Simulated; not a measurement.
# Changing one interface of TiC/SiC/NbC, part 8 of 8

The clean TiC/SiC/NbC junction against two with a changed interface. The lower electrode is TiC rock salt(111), the upper one NbC rock salt(111); the barrier is SiC wurtzite(0001) (whole bilayers). In the first transport cell, after relaxation, the nearest pair of electrode and barrier is Ti–C at 2.09 Å, along the normal, at the lower face and C–Si at 1.87 Å, along the normal, at the upper one. Added layers are forced onto the same net, whatever their own spacing. All share a net of side 3.076 Å, which strains the lower electrode by +0.5 %, the upper one by -3.3 % and the barrier by -0.4 %, against typed lattice constants near PBE's. The first steps treat the bulk electrodes alone.

PBE DFT, plane waves, PAW files (the session's first sound run).

So far, transmission at the Fermi level (a spin, zone mean): step 5 (transmission over a wide range of energy, inserted clean, atomic planes in the …) 2.5e-4; step 8 (transmission over a wide range of energy, inserted 2 monolayer of W at the left …) 6.8e-4; step 9 (conductance on a fine mesh, inserted 2 monolayer of W at the left face, gap …) 8.7e-4; step 11 (T(E) of the junction, inserted 1 monolayer of La at the left face, gap between …) 0.00720; step 12 (conductance, inserted 1 monolayer of La at the left face, .

**14. A check of the settings**

This step: PBE DFT, plane waves, PAW files; ballistic transmission by layer matching between semi-infinite leads; changed: scf.mixing.algorithm = "msr1", scf.mixing.beta = 0.9, scf.convergence.dr2_threshold = 1e-11.

System of this step: TiC/SiC/NbC. The cell holds 38 atoms: 8 Ti, 19 C, 4 Si and 7 Nb. Cell: a = 3.076 Å, b = 3.076 Å, c = 61.779 Å, α = 90.0°, β = 90.0°, γ = 120.0°. Regions: left electrode, 15 atoms (8 Ti and 7 C); barrier, 8 atoms (4 C and 4 Si); right electrode, 15 atoms (8 C and 7 Nb). Vacuum lies along c.

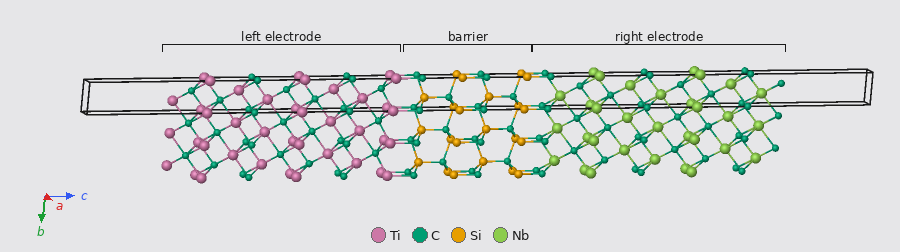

The cell of this step (titanium pink, carbon teal, silicon orange, niobium green). 1×3×1 cells are drawn. Some periodic images of atoms are drawn too.

This run repeats an earlier one, its twin (the spectrum run, 8 atomic planes between the electrodes, clean), with three settings changed (scf.mixing.algorithm, scf.mixing.beta, scf.convergence.dr2_threshold; files written aside). It is meant to test whether the numerical route changes the result or only the time. Where the input is shown as a difference, that is against the step before, not the twin.

Contents of input.yaml:

```yaml
crystal:
  lattice:
    - [3.076, 0.0, 0.0]
    - [-1.538, 2.663894142, 0.0]
    - [0.0, 0.0, 61.7786316029]
  atoms:
    - { symbol: Ti, position: [0.33333333, 0.66666667, 0.1133077865] }
    - { symbol: C, position: [0.66666667, 0.33333333, 0.1335095367] }
    - { symbol: Ti, position: [0.0, 0.0, 0.1537112868] }
    - { symbol: C, position: [0.33333333, 0.66666667, 0.173913037] }
    - { symbol: Ti, position: [0.66666667, 0.33333333, 0.1941147872] }
    - { symbol: C, position: [0.0, 0.0, 0.2143165374] }
    - { symbol: Ti, position: [0.33333333, 0.66666667, 0.2345182875] }
    - { symbol: C, position: [0.66666667, 0.33333333, 0.2547200377] }
    - { symbol: Ti, position: [0.0, 0.0, 0.2749217879] }
    - { symbol: C, position: [0.33333333, 0.66666667, 0.2951235381] }
    - { symbol: Ti, position: [0.66666667, 0.33333333, 0.3153252882] }
    - { symbol: C, position: [0.0, 0.0, 0.3355270384] }
    - { symbol: Ti, position: [0.33333333, 0.66666667, 0.3557287886] }
    - { symbol: C, position: [0.66666667, 0.33333333, 0.3759305388] }
    - { symbol: Ti, position: [0.0, 0.0, 0.3910718737] }
    - { symbol: C, position: [0.0, 0.0, 0.4249568196] }
    - { symbol: Si, position: [0.33333333, 0.66666667, 0.4347337524] }
    - { symbol: C, position: [0.33333333, 0.66666667, 0.4658797176] }
    - { symbol: Si, position: [0.0, 0.0, 0.4760320785] }
    - { symbol: C, position: [0.0, 0.0, 0.506913351] }
    - { symbol: Si, position: [0.33333333, 0.66666667, 0.5172813604] }
    - { symbol: C, position: [0.33333333, 0.66666667, 0.5481038471] }
    - { symbol: Si, position: [0.0, 0.0, 0.5585913203] }
    - { symbol: C, position: [0.0, 0.0, 0.588825586] }
    - { symbol: Nb, position: [0.33333333, 0.66666667, 0.6082108709] }
    - { symbol: C, position: [0.66666667, 0.33333333, 0.6296325126] }
    - { symbol: Nb, position: [0.0, 0.0, 0.6510541544] }
    - { symbol: C, position: [0.33333333, 0.66666667, 0.6724757961] }
    - { symbol: Nb, position: [0.66666667, 0.33333333, 0.6938974378] }
    - { symbol: C, position: [0.0, 0.0, 0.7153190796] }
    - { symbol: Nb, position: [0.33333333, 0.66666667, 0.7367407213] }
    - { symbol: C, position: [0.66666667, 0.33333333, 0.7581623631] }
    - { symbol: Nb, position: [0.0, 0.0, 0.7795840048] }
    - { symbol: C, position: [0.33333333, 0.66666667, 0.8010056465] }
    - { symbol: Nb, position: [0.66666667, 0.33333333, 0.8224272883] }
    - { symbol: C, position: [0.0, 0.0, 0.84384893] }
    - { symbol: Nb, position: [0.33333333, 0.66666667, 0.8652705718] }
    - { symbol: C, position: [0.66666667, 0.33333333, 0.8866922135] }
kpoints:
  mp_grid: { grid: [12, 12, 1] }
scf:
  occupations: { method: fermi_dirac, width: 0.1 }
  max_iter: 150
  mixing: { algorithm: msr1, beta: 0.9 }
  convergence: { dr2_threshold: 1.0e-11 }
hamiltonian:
  xc: pbe
output:
  transmission:
    kmesh: [12, 12]
    e_range: [-3, 3]
    de: 0.1
    leads: [[6, 8], [30, 32]]
  dos: { projected: true, e_range: [-6, 5], de: 0.05 }
  write_potential: true
  write_density: true
  volumetric_format: npy
```

The run is started by

```console
$ dft run input.yaml --threads 4 --pin off --max-ram 12288MiB --backend cpu --events-out ev --progress --plain --runs-dir out
```

Numbers of over 12 decimals in the logs are rounded to 6 here.

The log of the run:

```text
[...]
Crystal: 38 atoms, lattice volume = 506.223 Å³
Basis set: ecut = 420 eV, 9855 PW (Γ)
Bands: 178, of which v1, the nominal top of the filled ones, is band 140 counted from 1 (139 counted from 0)
Symmetry: 6 space group operations
[...]
k-points: 19 of 144 (time reversal used)
[...]
SCF iter   1: F=—  HF=-59189.937516 eV  |F-HF|=—  |Δ(HF+E_count)|=         —  Δρ=2.45e-2  dr2=4.04e2  ethr=1.77e-3  ⟨swp⟩=7.4  Hψ=16014  notcnv=0  defer=12
[...]
SCF iter  19: F=-59188.483796 eV  HF=-59188.483796 eV  |F-HF|=2.18e-10  |Δ(HF+E_count)|=  2.47e-10  Δρ=1.47e-8  dr2=3.31e-12  ethr=1.00e-12  ⟨swp⟩=14.6  Hψ=10465  notcnv=0
SCF 1 converged in 19 iterations: F = -59188.483796 eV  dr2 = 3.31e-12
[...]
transmission: 111 of 1083 steps passed
transmission: 219 of 1083 steps passed
[...]
transmission: 1083 of 1083 steps passed
[...]
SCF converged after 19 iterations
Free energy (F): -59188.483796 eV
[...]
Internal energy: -59188.010239 eV  (E = F + TS)
E sigma→0 (E₀):  -59188.247017 eV
Entropy (-TS):   -0.473557 eV (-12.462 meV/atom)
Fermi energy:    10.981342 eV
[...]
--- Band table (eV; the first three rows and the last of 19) ---
  k-point 0: bands = [... 136 lower, 10.9880, 11.1022, 11.1970, 11.1970, 11.2857, 11.2857, 11.4123, 11.4123, ... 34 higher]
  k-point 1: bands = [... 136 lower, 10.8166, 10.9631, 11.0534, 11.1759, 11.3299, 11.3746, 11.3918, 11.5738, ... 34 higher]
  k-point 2: bands = [... 136 lower, 10.6090, 10.6687, 10.7332, 10.7667, 10.9403, 11.2357, 11.2808, 11.2905, ... 34 higher]
  k-point 18: bands = [... 136 lower, 10.9191, 11.0616, 11.2927, 11.7602, 12.0741, 12.0773, 12.0774, 12.3231, ... 34 higher]
--- Transmission ---
  basis      : 73 plane waves across, 57 finite elements along
  points     : 19, standing for a mesh of 12 x 12
[...]
channels       : 2.708333e-1 a spin
[...]
slowest decay  : 0.0253 /Å at (0.1667, 0.0000)
[...]
channels       : 1.250000e0 a spin
[...]
slowest decay  : 0.3710 /Å at (0.3333, 0.3333)
  junction   : crystal 0 to crystal 1, 16.89 to 45.65 Å
    transmission   : 2.524134e-4 a spin
[...]
```

Elapsed: 3.2 min, on 4 threads of Arm Neoverse V2, shared host; peak memory 3.2 GiB.

This step gave:

```
free energy                                         : -59188.4838 eV
Fermi energy                                        : 10.98 eV
transmission at the Fermi level (a spin, zone mean) : 2.52e-4
channels of the lower lead                          : 0.2708
channels of the upper lead                          : 1.25
potential step in the lower lead                    : 12.1 meV
```

One spin. Table of transmission, zone mean by energy, zero at the Fermi level:

```
energy (eV)  transmission, zone mean
    -3.0000                   0.0628
    -2.9000                    0.175
    -2.8000                   0.0593
    -2.7000                   0.0850
    -2.5000                   0.0539
    -2.4000                    0.110
    -2.3000                   0.0421
    -2.1000                   0.0919
    -2.0000                   0.0269
    -1.8000                   0.0221
    -1.5000                    0.119
    -1.3000                   0.0634
    -1.0000                   0.0429
    -0.8000                   0.0438
    -0.5000                   8.9e-4
    -0.3000                  0.00176
     0.0000                   2.5e-4
     0.2000                   4.5e-4
     0.5000                  0.00475
     0.7000                   0.0102
     1.0000                  0.00241
     1.2000                   7.3e-4
     1.5000                   5.0e-4
     1.7000                  0.00120
     2.0000                  0.00204
     2.2000                  0.00254
     2.5000                  0.00207
     2.7000                   4.8e-4
     3.0000                  0.00484
```

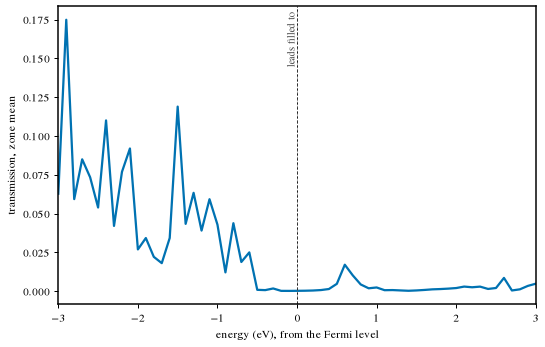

Transmission, zone mean against energy.

One spin. Table of open channels, zone mean by energy, zero at the Fermi level:

```
energy (eV)  lower lead  upper lead
     -3.000        1.01       0.875
     -2.500        1.69       0.583
     -2.000        1.98       0.417
     -1.500        1.46       0.493
     -1.000       0.958       0.688
     -0.500       0.542       0.931
      0.000       0.271        1.25
      0.500       0.542        1.39
      1.000       0.938        1.72
      1.500        1.13        1.47
      2.000        1.31        2.03
      2.500        1.72        1.46
      3.000        1.73        1.48
```

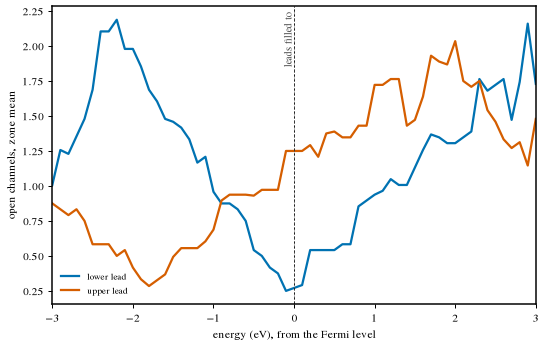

Open channels, zone mean against energy.

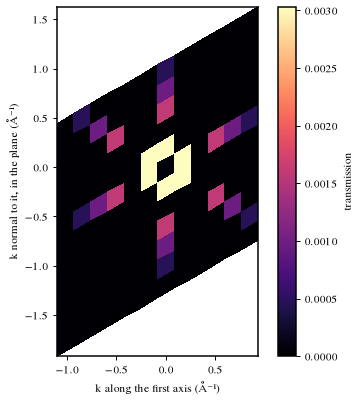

Transmission over k1 and k2. At 0.0000 eV from the Fermi level.

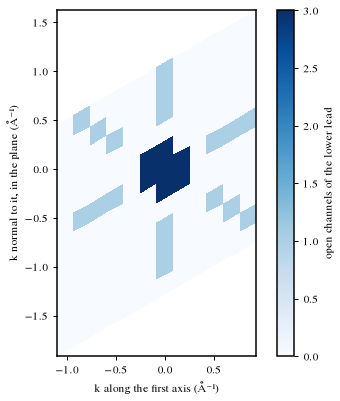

Open channels of the lower lead over k1 and k2. At 0.0000 eV from the Fermi level.

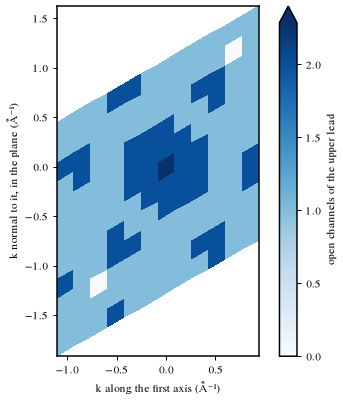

Open channels of the upper lead over k1 and k2. At 0.0000 eV from the Fermi level.

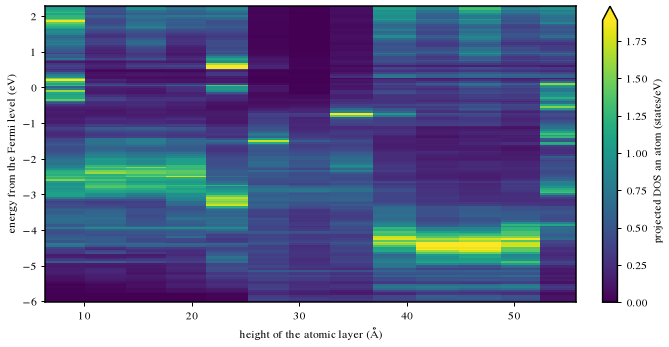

Projected DOS an atom over height of the atomic layer and energy from the Fermi level. Layers: Ti C Ti C Ti C Ti C Ti C Ti C Ti C Ti C Si C Si C Si C Si C Nb C Nb C Nb C Nb C Nb C Nb C Nb C; projections on atoms miss part of the total, and the computed bands can run out at the top of the range; a column is the mean of 3 neighbouring layers, the last of those left over.

The transmission at the Fermi level, both spins, is 5.0e-4 against 5.0e-4 in the twin: no change within 1 %.

**15. What came out**

- conductance, clean: 2.5e11 S/m²
- conductance, 2 monolayer of W at the left face: 8.6e11 S/m²
- conductance, 1 monolayer of La at the left face: 1.0e13 S/m²

In words: With 2 monolayer of W at the left face the conductance is 3.4 times that of the clean junction. With 1 monolayer of La at the left face the conductance is 40 times that of the clean junction. The program's largest error estimate on these conductances is 125 %, from the leads' potential steps, in the run that gave 8.6e11 S/m², so that value may be off by a large factor, and what is derived from it shares the doubt. In 3 of these 3 runs a lead's potential steps by more than 25 meV, which the program flags as too much. No spin-orbit coupling, phonons, disorder or image charges enter; the interfaces are ordered, one cell wide and lattice-matched by strain. Semilocal gaps are too small, which can bring a band edge of the barrier nearer to the Fermi level than it is.

[Logs are printed without paths, hosts, clocks, repeated set-up lines and the standing remarks that a program may print on its own settings, such as how far it seeks lower states.]

[Hosts, paths, dates, database ids (printed as entryN), source tags and the programs' standing remarks are cut or masked in the printed files.]
